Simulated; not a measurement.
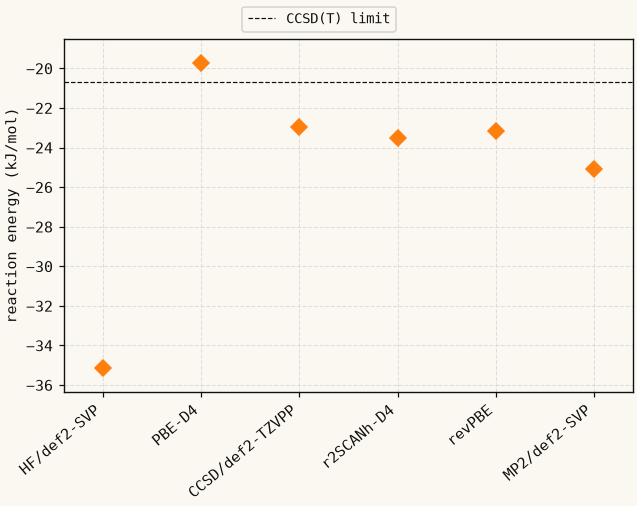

Electronic reaction energy of GeH₄S₄ ([SH][Ge]([SH])([SH])[SH]) + HCl (Cl) → GeH₃S₃Cl ([SH][Ge]([SH])([SH])[Cl]) + H₂S (S) (SMILES in brackets) at several levels (functionals in def2-TZVPP unless a basis is named), isolated molecules at PBE0-D4 triple-zeta geometries, minima by their frequencies, no zero-point or thermal terms. The line is frozen-core CCSD(T) at the basis limit (MP2 extrapolated from triple and quadruple zeta, plus CCSD(T) less MP2 in a smaller set). No dispersion term is added to revPBE. The distance of HF/def2-SVP, CCSD/def2-TZVPP and MP2/def2-SVP to the limit includes basis error.

**What do zero-point energy and temperature add?**

Zero-point change 0.8 kJ/mol; at 298.15 K and 1 bar the CCSD(T) limit plus thermal terms gives an enthalpy of reaction of −20.5 and a free energy of −24.3 kJ/mol (harmonic PBE0-D4 modes, ideal gas).

**Give the values.**

```tsv
level	kJ/mol	less CCSD(T) limit
HF/def2-SVP	−35.1	−14.4
PBE-D4	−19.7	1.0
CCSD/def2-TZVPP	−23.0	−2.3
r2SCANh-D4	−23.5	−2.8
revPBE	−23.2	−2.5
MP2/def2-SVP	−25.1	−4.4
CCSD(T) limit	−20.7	0.0
```

Caveats: no scalar relativity up to krypton; outer-core shells are correlated without core-valence functions, which makes the correlated values less sure.
